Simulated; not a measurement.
# Dielectric response of CaO (110) films, part 4 of 7

Wanted: ε of rocksalt CaO (110) by finite fields on slabs, and the band edges against the vacuum where run.

Plane-wave DFT, PBEsol, built-in PAW.

So far, gap on the k-mesh (eV): step 2 (relaxation, 10 atoms, units 5) 2.15; step 13 (single point, 12 atoms, units 6, field -0.05 V/Å) 2.29; step 15 (relaxation, 16 atoms, units 8) 2.41; step 16 (single point on the relaxed film, 16 atoms, units 8) 2.41; step 17 (atoms held, 16 atoms, units 8, field 0.05 V/Å) 2.23.

## (18) Atoms held, 16 atoms, units 8, field -0.05 V/Å

input.yaml reads:

```yaml
crystal:
  lattice:
    - [3.40118362, 0.0, 0.0]
    - [0.0, 4.81, 0.0]
    - [0.0, 0.0, 29.9041426613]
  atoms:
    - { symbol: Ca, position: [0.5, 0.5, 0.3073924322] }
    - { symbol: O, position: [0.5, 0.0, 0.3086365427] }
    - { symbol: Ca, position: [0.0, 0.0, 0.3574195852] }
    - { symbol: O, position: [0.0, 0.5, 0.3565899947] }
    - { symbol: Ca, position: [0.5, 0.5, 0.4167262659] }
    - { symbol: O, position: [0.5, 0.0, 0.4175239744] }
    - { symbol: Ca, position: [0.0, 0.0, 0.4714628988] }
    - { symbol: O, position: [0.0, 0.5, 0.470777025] }
    - { symbol: Ca, position: [0.5, 0.5, 0.5285371002] }
    - { symbol: O, position: [0.5, 0.0, 0.5292229743] }
    - { symbol: Ca, position: [0.0, 0.0, 0.5832737338] }
    - { symbol: O, position: [0.0, 0.5, 0.5824760251] }
    - { symbol: Ca, position: [0.5, 0.5, 0.6425804149] }
    - { symbol: O, position: [0.5, 0.0, 0.6434100065] }
    - { symbol: Ca, position: [0.0, 0.0, 0.6926075682] }
    - { symbol: O, position: [0.0, 0.5, 0.6913634581] }
kpoints:
  mp_grid: { grid: [8, 6, 1] }
hamiltonian:
  xc: pbesol
scf:
  occupations: { method: fixed }
  convergence: { dr2_threshold: 1.0e-10 }
efield:
  axis: 3
  dipole_correction: true
  ramp_position: 0.97
  ramp_width: 0.06
  amplitude: -0.05
output:
  write_potential: true
  write_density: true
  volumetric_format: npy
```

Command:

```console
$ dft run input.yaml --threads 4 --pin off --max-ram 16384MiB --backend cpu --events-out ev --progress --plain --runs-dir out
```

Numbers of over 12 decimals in the logs are rounded to 6 here.

Log:

```text
[...]
Crystal: 16 atoms, lattice volume = 489.223 Å³
Basis set: ecut = 420 eV, 9529 PW (Γ)
Bands: 80, of which v1, the nominal top of the filled ones, is band 64 counted from 1 (63 counted from 0)
Symmetry: 4 space group operations
k-points: 20 of 48
[...]
k-point 0: bands = [... 60 lower, 1.1866, 1.3202, 1.5503, 1.6878, 3.9200, 4.1748, 5.0098, 5.2217, ... 12 higher]
  k-point 1: bands = [... 60 lower, 1.0706, 1.1806, 1.5138, 1.6512, 4.0740, 4.3293, 5.1051, 5.3999, ... 12 higher]
  k-point 2: bands = [... 60 lower, 1.0249, 1.1420, 1.4442, 1.5813, 4.4319, 4.6785, 5.3726, 5.7546, ... 12 higher]
  k-point 19: bands = [... 60 lower, 0.7216, 0.8606, 1.1444, 1.2946, 5.7408, 5.9200, 7.1436, 7.1848, ... 12 higher]
[key lines of the parts left out:]
SCF converged after 15 iterations
Free energy (F): -18861.588244 eV
Fermi energy:    1.687846 eV
Dipole field:    D = -0.018402 V/Å  (p = -0.049752 e·Å, saw-weighted, corrected)
```

Run time: 42 s. Hardware: 4 threads of Arm Neoverse V1, shared host; peak memory 1.5 GiB; 2.7 min of CPU time.

The dipole is -0.0498 e·Å, and the gap on the mesh 2.232 eV.

## (19) Response with the atoms held, 16 atoms, units 8

This step: plane-wave DFT, PBEsol, built-in PAW; response to a field along the normal, atoms held.

Local field over the applied field, running mean. From the potentials at -0.05 and 0.05 V/Å; running mean over 1.701 Å, taken twice. Table of local field over applied field by z:

```
z (Å)  local field over applied field
    5                           0.992
    6                           0.961
    7                           0.836
    8                           0.552
    9                           0.263
   10                           0.186
   11                           0.257
   12                           0.279
   13                           0.247
   14                           0.254
   15                           0.271
   16                           0.252
   17                           0.249
   18                           0.281
   19                           0.250
   20                           0.184
   21                           0.283
   22                           0.584
   23                           0.855
   24                           0.966
   25                           0.994
```

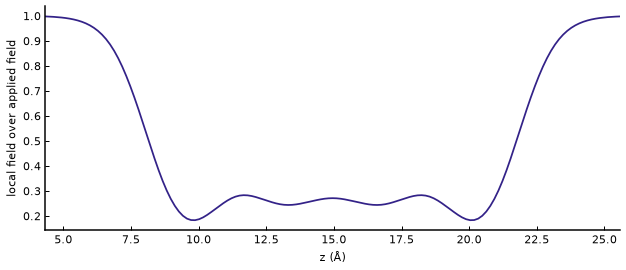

Local field over applied field against z.

The induced dipole is that of a conductor 11.01 Å thick.

## (20) Relaxing in the field, 16 atoms, units 8, field 0.05 V/Å

This step: plane-wave DFT, PBEsol, built-in PAW.

The same pair of relaxations in the field for this thickness.

input.yaml, as its differences from that of step 18:

```diff
@@ -34,3 +34,6 @@
   ramp_width: 0.06
-  amplitude: -0.05
+  amplitude: 0.05
+relax:
+  f_tol: 0.0006
+  max_steps: 70
 output:
```

Log:

```text
[...]
Crystal: 16 atoms, lattice volume = 489.223 Å³
Basis set: ecut = 420 eV, 9529 PW (Γ), exchange–correlation on 48×72×400 points (8 copies of the dense FFT grid, shifted against one another)
Bands: 80, of which v1, the nominal top of the filled ones, is band 64 counted from 1 (63 counted from 0)
Symmetry: 4 space group operations
k-points: 20 of 48
[...]
- { symbol: O, position: [0.0, 0.5, 0.470740] }
    - { symbol: Ca, position: [0.5, 0.5, 0.528574] }
    - { symbol: O, position: [0.5, 0.0, 0.529189] }
    - { symbol: Ca, position: [0.0, 0.0, 0.583328] }
    - { symbol: O, position: [0.0, 0.5, 0.582423] }
    - { symbol: Ca, position: [0.5, 0.5, 0.642601] }
    - { symbol: O, position: [0.5, 0.0, 0.643407] }
    - { symbol: Ca, position: [0.0, 0.0, 0.692676] }
    - { symbol: O, position: [0.0, 0.5, 0.691295] }
[key lines of the parts left out:]
SCF converged after 6 iterations
Free energy (F): -18861.588379 eV
Fermi energy:    1.637784 eV
Dipole field:    D = 0.022839 V/Å  (p = 0.061748 e·Å, saw-weighted, corrected)
```

Wall time 89 s (4 threads); peak memory 1.2 GiB; 5.8 min of CPU time.

No atom moved by 0.005 Å in the relaxation.

The relaxation took 4 steps and lowered the energy by 3.0e-4 eV; the largest force on the free atoms ends at 4.2e-4 eV/Å.

The dipole is 0.0617 e·Å, and the gap on the mesh 2.347 eV.

## (21) Relaxing in the field, 16 atoms, units 8, field -0.05 V/Å

The opposite sign, again from the field-free geometry; the difference of the two cancels what relaxes without a field.

input.yaml, as its differences from that of step 20:

```diff
@@ -34,3 +34,3 @@
   ramp_width: 0.06
-  amplitude: 0.05
+  amplitude: -0.05
 relax:
```

Log:

```text
[...]
Crystal: 16 atoms, lattice volume = 489.223 Å³
Basis set: ecut = 420 eV, 9529 PW (Γ), exchange–correlation on 48×72×400 points (8 copies of the dense FFT grid, shifted against one another)
Bands: 80, of which v1, the nominal top of the filled ones, is band 64 counted from 1 (63 counted from 0)
Symmetry: 4 space group operations
k-points: 20 of 48
[...]
- { symbol: O, position: [0.0, 0.5, 0.470811] }
    - { symbol: Ca, position: [0.5, 0.5, 0.528501] }
    - { symbol: O, position: [0.5, 0.0, 0.529260] }
    - { symbol: Ca, position: [0.0, 0.0, 0.583225] }
    - { symbol: O, position: [0.0, 0.5, 0.582533] }
    - { symbol: Ca, position: [0.5, 0.5, 0.642565] }
    - { symbol: O, position: [0.5, 0.0, 0.643422] }
    - { symbol: Ca, position: [0.0, 0.0, 0.692548] }
    - { symbol: O, position: [0.0, 0.5, 0.691439] }
[key lines of the parts left out:]
SCF converged after 6 iterations
Free energy (F): -18861.588379 eV
Fermi energy:    1.637784 eV
Dipole field:    D = -0.022839 V/Å  (p = -0.061748 e·Å, saw-weighted, corrected)
```

Elapsed: 88 s, on 4 threads; peak memory 1.2 GiB.

No atom moved by 0.005 Å in the relaxation.

The relaxation took 4 steps and lowered the energy by 3.0e-4 eV; the largest force on the free atoms ends at 4.2e-4 eV/Å.

The dipole is -0.0617 e·Å, and the gap on the mesh 2.347 eV.

## (22) Response with the atoms relaxed, 16 atoms, units 8

This step: plane-wave DFT, PBEsol, built-in PAW; response to a field along the normal, atoms relaxed.

Local field over the applied field, running mean. From the potentials at -0.05 and 0.05 V/Å; running mean over 1.701 Å, taken twice. The local field over applied field by z:

```
z (Å)  local field over applied field
    5                           0.993
    6                           0.966
    7                           0.849
    8                           0.450
    9                        -0.00633
   10                        -0.00601
   11                           0.164
   12                          0.0813
   13                         0.00395
   14                          0.0720
   15                           0.115
   16                          0.0661
   17                         0.00646
   18                          0.0957
   19                           0.157
   20                         -0.0282
   21                          0.0189
   22                           0.498
   23                           0.871
   24                           0.970
   25                           0.994
```

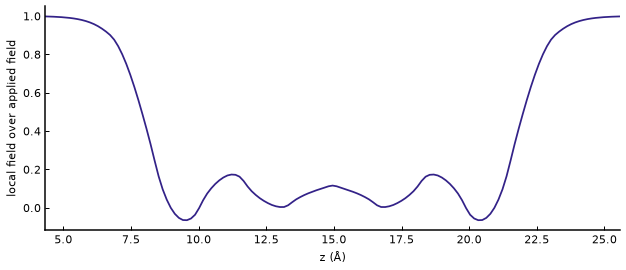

Local field over applied field against z.

The induced dipole is that of a conductor 13.66 Å thick.

## (23) Relaxing the film, 18 atoms, units 9

This step: plane-wave DFT, PBEsol, built-in PAW.

System of this step: CaO (110), 9 units. The cell holds 18 atoms: 9 Ca and 9 O. Its edges and angles: a = 3.401 Å, b = 4.810 Å, c = 31.605 Å, α = 90.0°, β = 90.0°, γ = 90.0°. It derives from CaO (rocksalt CaO). Vacuum lies along c.

The next thickness, treated alike, so that differences show the interior and the faces cancel.

input.yaml reads:

```yaml
crystal:
  lattice:
    - [3.40118362, 0.0, 0.0]
    - [0.0, 4.81, 0.0]
    - [0.0, 0.0, 31.60473447]
  atoms:
    - { symbol: Ca, position: [0.5, 0.5, 0.2847674613] }
    - { symbol: O, position: [0.5, 0.0, 0.2847674613] }
    - { symbol: Ca, position: [0.0, 0.0, 0.338575596] }
    - { symbol: O, position: [0.0, 0.5, 0.338575596] }
    - { symbol: Ca, position: [0.5, 0.5, 0.3923837306] }
    - { symbol: O, position: [0.5, 0.0, 0.3923837306] }
    - { symbol: Ca, position: [0.0, 0.0, 0.4461918653] }
    - { symbol: O, position: [0.0, 0.5, 0.4461918653] }
    - { symbol: Ca, position: [0.5, 0.5, 0.5] }
    - { symbol: O, position: [0.5, 0.0, 0.5] }
    - { symbol: Ca, position: [0.0, 0.0, 0.5538081347] }
    - { symbol: O, position: [0.0, 0.5, 0.5538081347] }
    - { symbol: Ca, position: [0.5, 0.5, 0.6076162694] }
    - { symbol: O, position: [0.5, 0.0, 0.6076162694] }
    - { symbol: Ca, position: [0.0, 0.0, 0.661424404] }
    - { symbol: O, position: [0.0, 0.5, 0.661424404] }
    - { symbol: Ca, position: [0.5, 0.5, 0.7152325387] }
    - { symbol: O, position: [0.5, 0.0, 0.7152325387] }
kpoints:
  mp_grid: { grid: [8, 6, 1] }
hamiltonian:
  xc: pbesol
scf:
  occupations: { method: fixed }
  convergence: { dr2_threshold: 1.0e-09 }
efield:
  axis: 3
  dipole_correction: true
  ramp_position: 0.97
  ramp_width: 0.06
relax:
  f_tol: 0.003
  max_steps: 100
output:
  write_potential: true
  write_density: true
  volumetric_format: npy
```

Log:

```text
[...]
Crystal: 18 atoms, lattice volume = 517.044 Å³
Basis set: ecut = 420 eV, 10059 PW (Γ), exchange–correlation on 48×72×432 points (8 copies of the dense FFT grid, shifted against one another)
Bands: 90, of which v1, the nominal top of the filled ones, is band 72 counted from 1 (71 counted from 0)
Symmetry: 4 space group operations
k-points: 20 of 48
[...]
- { symbol: Ca, position: [0.0, 0.0, 0.553357] }
    - { symbol: O, position: [0.0, 0.500000, 0.553607] }
    - { symbol: Ca, position: [0.500000, 0.500000, 0.605379] }
    - { symbol: O, position: [0.500000, 0.0, 0.604872] }
    - { symbol: Ca, position: [0.0, 0.0, 0.661426] }
    - { symbol: O, position: [0.0, 0.500000, 0.662065] }
    - { symbol: Ca, position: [0.500000, 0.500000, 0.708750] }
    - { symbol: O, position: [0.500000, 0.0, 0.707677] }
[key lines of the parts left out:]
SCF converged after 7 iterations
Free energy (F): -21219.675411 eV
Fermi energy:    1.986201 eV
Dipole field:    D = 0.000000 V/Å  (p = 0.000000 e·Å, saw-weighted, corrected)
Work function:   Φ+ = 3.7113 eV   Φ− = 3.7112 eV
```

Wall time 2.6 min (4 threads); peak memory 1.4 GiB; 10 min of CPU time.

Relaxation path:

```
step  energy less that of the first step (eV)  largest force component (eV/Å)
   1                                   0.0000                          0.9356
   2                                  -0.4025                          0.4286
   3                                  -0.4431                          0.2951
   4                                  -0.4659                          0.0396
   5                                  -0.4662                          0.0113
   6                                  -0.4663                          0.0014
```

Forces are held to the 4 operations that the run works with; a distortion that breaks them can't arise in this run.

The atoms that moved most (Å):

```
atom     dx     dy      dz  length
 O18  0.000  0.000  -0.239   0.239
  O2  0.000  0.000   0.239   0.239
Ca17  0.000  0.000  -0.205   0.205
 Ca1  0.000  0.000   0.205   0.205
 O14  0.000  0.000  -0.087   0.087
  O6  0.000  0.000   0.087   0.087
 Ca5  0.000  0.000   0.071   0.071
Ca13  0.000  0.000  -0.071   0.071
```

Final coordinates:

```cif
data_structure
_symmetry_space_group_name_H-M 'P 1'
_symmetry_Int_Tables_number 1
_cell_length_a 3.4012
_cell_length_b 4.8100
_cell_length_c 31.6047
_cell_angle_alpha 90.000
_cell_angle_beta 90.000
_cell_angle_gamma 90.000
_cell_volume 517.04
loop_
_atom_site_label
_atom_site_type_symbol
_atom_site_fract_x
_atom_site_fract_y
_atom_site_fract_z
_atom_site_occupancy
Ca1 Ca 0.50000 0.50000 0.29125 1
O2 O 0.50000 0.00000 0.29232 1
Ca3 Ca 0.00000 0.00000 0.33857 1
O4 O 0.00000 0.50000 0.33794 1
Ca5 Ca 0.50000 0.50000 0.39462 1
O6 O 0.50000 0.00000 0.39513 1
Ca7 Ca 0.00000 0.00000 0.44664 1
O8 O 0.00000 0.50000 0.44639 1
Ca9 Ca 0.50000 0.50000 0.50000 1
O10 O 0.50000 0.00000 0.50000 1
Ca11 Ca 0.00000 0.00000 0.55336 1
O12 O 0.00000 0.50000 0.55361 1
Ca13 Ca 0.50000 0.50000 0.60538 1
O14 O 0.50000 0.00000 0.60487 1
Ca15 Ca 0.00000 0.00000 0.66143 1
O16 O 0.00000 0.50000 0.66206 1
Ca17 Ca 0.50000 0.50000 0.70875 1
O18 O 0.50000 0.00000 0.70768 1
```

The relaxation took 6 steps and lowered the energy by 0.47 eV; the largest force on the free atoms ends at 0.0014 eV/Å.

The gap is 2.40 eV, with the valence edge 3.71 eV and the conduction edge 1.31 eV under the upper vacuum level.

## (24) The relaxed film, single point, 18 atoms, units 9

The next thickness, treated alike, so that differences show the interior and the faces cancel.

input.yaml reads:

```yaml
crystal:
  lattice:
    - [3.40118362, 0.0, 0.0]
    - [0.0, 4.81, 0.0]
    - [0.0, 0.0, 31.60473447]
  atoms:
    - { symbol: Ca, position: [0.5, 0.5, 0.2912501717] }
    - { symbol: O, position: [0.5, 0.0, 0.2923230698] }
    - { symbol: Ca, position: [0.0, 0.0, 0.3385741782] }
    - { symbol: O, position: [0.0, 0.5, 0.3379352137] }
    - { symbol: Ca, position: [0.5, 0.5, 0.3946211547] }
    - { symbol: O, position: [0.5, 0.0, 0.3951276628] }
    - { symbol: Ca, position: [0.0, 0.0, 0.4466431285] }
    - { symbol: O, position: [0.0, 0.5, 0.4463933939] }
    - { symbol: Ca, position: [0.5, 0.5, 0.500000001] }
    - { symbol: O, position: [0.5, 0.0, 0.5000000002] }
    - { symbol: Ca, position: [0.0, 0.0, 0.5533568727] }
    - { symbol: O, position: [0.0, 0.5, 0.5536066067] }
    - { symbol: Ca, position: [0.5, 0.5, 0.6053788471] }
    - { symbol: O, position: [0.5, 0.0, 0.6048723367] }
    - { symbol: Ca, position: [0.0, 0.0, 0.6614258212] }
    - { symbol: O, position: [0.0, 0.5, 0.6620647846] }
    - { symbol: Ca, position: [0.5, 0.5, 0.7087498282] }
    - { symbol: O, position: [0.5, 0.0, 0.7076769283] }
kpoints:
  mp_grid: { grid: [8, 6, 1] }
hamiltonian:
  xc: pbesol
scf:
  occupations: { method: fixed }
  convergence: { dr2_threshold: 1.0e-09 }
efield:
  axis: 3
  dipole_correction: true
  ramp_position: 0.97
  ramp_width: 0.06
output:
  eigenvalues: true
  write_potential: true
  write_density: true
  volumetric_format: npy
```

Log:

```text
[...]
Crystal: 18 atoms, lattice volume = 517.044 Å³
Basis set: ecut = 420 eV, 10059 PW (Γ)
Bands: 90, of which v1, the nominal top of the filled ones, is band 72 counted from 1 (71 counted from 0)
Symmetry: 4 space group operations
k-points: 20 of 48
[...]
k-point 0: bands = [... 68 lower, 1.5952, 1.6089, 1.9648, 1.9860, 4.3868, 4.4085, 5.2135, 5.7147, ... 14 higher]
  k-point 1: bands = [... 68 lower, 1.4152, 1.5945, 1.9287, 1.9485, 4.5432, 4.5579, 5.3194, 5.8580, ... 14 higher]
  k-point 2: bands = [... 68 lower, 1.3816, 1.5463, 1.8597, 1.8773, 4.8958, 4.9034, 5.5939, 6.0327, ... 14 higher]
  k-point 19: bands = [... 68 lower, 1.1329, 1.1334, 1.5654, 1.5655, 6.1657, 6.1658, 7.4985, 7.5497, ... 14 higher]
[key lines of the parts left out:]
SCF converged after 11 iterations
Free energy (F): -21219.675395 eV
Fermi energy:    1.985951 eV
Dipole field:    D = -0.000000 V/Å  (p = -0.000000 e·Å, saw-weighted, corrected)
Work function:   Φ+ = 3.7118 eV   Φ− = 3.7117 eV
```

Elapsed: 44 s, on 4 threads; peak memory 1.7 GiB.

The gap is 2.40 eV, with the valence edge 3.71 eV and the conduction edge 1.31 eV under the upper vacuum level.

## (25) Atoms held, 18 atoms, units 9, field 0.05 V/Å

input.yaml, as its differences from that of step 24:

```diff
@@ -30,3 +30,3 @@
   occupations: { method: fixed }
-  convergence: { dr2_threshold: 1.0e-09 }
+  convergence: { dr2_threshold: 1.0e-10 }
 efield:
@@ -36,4 +36,4 @@
   ramp_width: 0.06
+  amplitude: 0.05
 output:
-  eigenvalues: true
   write_potential: true
```

Log:

```text
[...]
Crystal: 18 atoms, lattice volume = 517.044 Å³
Basis set: ecut = 420 eV, 10059 PW (Γ)
Bands: 90, of which v1, the nominal top of the filled ones, is band 72 counted from 1 (71 counted from 0)
Symmetry: 4 space group operations
k-points: 20 of 48
[...]
k-point 0: bands = [... 68 lower, 1.6295, 1.6705, 1.8963, 2.0545, 4.2579, 4.5336, 5.2095, 5.5858, ... 14 higher]
  k-point 1: bands = [... 68 lower, 1.3971, 1.6162, 1.8595, 2.0177, 4.4106, 4.6868, 5.3152, 5.7602, ... 14 higher]
  k-point 2: bands = [... 68 lower, 1.3606, 1.5699, 1.7893, 1.9477, 4.7647, 5.0317, 5.5880, 6.0306, ... 14 higher]
  k-point 19: bands = [... 68 lower, 1.0526, 1.2134, 1.4792, 1.6512, 6.0651, 6.2657, 7.4494, 7.5104, ... 14 higher]
[key lines of the parts left out:]
SCF converged after 15 iterations
Free energy (F): -21219.676780 eV
Fermi energy:    2.054497 eV
Dipole field:    D = 0.019388 V/Å  (p = 0.055400 e·Å, saw-weighted, corrected)
```

Elapsed: 53 s, on 4 threads; peak memory 1.7 GiB; 3.5 min of CPU time.

The dipole is 0.0554 e·Å, and the gap on the mesh 2.203 eV.

## (26) Atoms held, 18 atoms, units 9, field -0.05 V/Å

input.yaml, as its differences from that of step 25:

```diff
@@ -36,3 +36,3 @@
   ramp_width: 0.06
-  amplitude: 0.05
+  amplitude: -0.05
 output:
```

Log:

```text
[...]
Crystal: 18 atoms, lattice volume = 517.044 Å³
Basis set: ecut = 420 eV, 10059 PW (Γ)
Bands: 90, of which v1, the nominal top of the filled ones, is band 72 counted from 1 (71 counted from 0)
Symmetry: 4 space group operations
k-points: 20 of 48
[...]
k-point 0: bands = [... 68 lower, 1.6295, 1.6705, 1.8963, 2.0545, 4.2579, 4.5336, 5.2095, 5.5858, ... 14 higher]
  k-point 1: bands = [... 68 lower, 1.3971, 1.6162, 1.8595, 2.0177, 4.4106, 4.6868, 5.3152, 5.7602, ... 14 higher]
  k-point 2: bands = [... 68 lower, 1.3606, 1.5699, 1.7893, 1.9477, 4.7647, 5.0317, 5.5880, 6.0306, ... 14 higher]
  k-point 19: bands = [... 68 lower, 1.0526, 1.2134, 1.4792, 1.6512, 6.0651, 6.2657, 7.4494, 7.5104, ... 14 higher]
[key lines of the parts left out:]
SCF converged after 15 iterations
Free energy (F): -21219.676780 eV
Fermi energy:    2.054492 eV
Dipole field:    D = -0.019388 V/Å  (p = -0.055398 e·Å, saw-weighted, corrected)
```

Elapsed: 53 s, on 4 threads; peak memory 1.7 GiB.

The dipole is -0.0554 e·Å, and the gap on the mesh 2.203 eV.

## (27) Response with the atoms held, 18 atoms, units 9

This step: plane-wave DFT, PBEsol, built-in PAW; response to a field along the normal, atoms held.

Local field over the applied field, running mean. From the potentials at -0.05 and 0.05 V/Å; running mean over 1.701 Å, taken twice. The local field over applied field by z:

```
z (Å)  local field over applied field
    6                           0.961
    8                           0.555
   10                           0.187
   12                           0.278
   14                           0.252
   16                           0.264
   18                           0.248
   20                           0.280
   22                           0.189
   24                           0.682
   26                           0.979
```

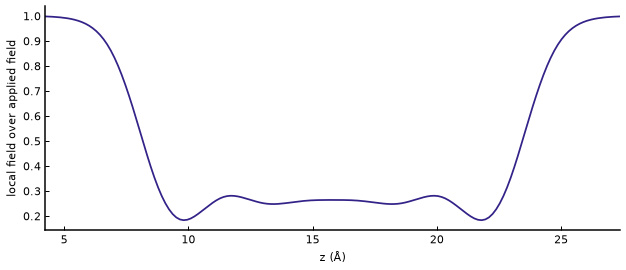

Local field over applied field against z.

The induced dipole is that of a conductor 12.26 Å thick.

(Continued in part 5 of 7.)

[Logs are printed without paths, hosts, clocks, repeated set-up lines and the standing remarks that a program may print on its own settings, such as how far it seeks lower states.]

[Hosts, paths, dates, database ids (printed as entryN), source tags and the programs' standing remarks are cut or masked in the printed files.]

[Maps of the electrostatic potential energy from the program leave out the sawtooth potential of an applied field or a dipole correction, so their vacuum need not be flat; planar profiles and work functions include it.]
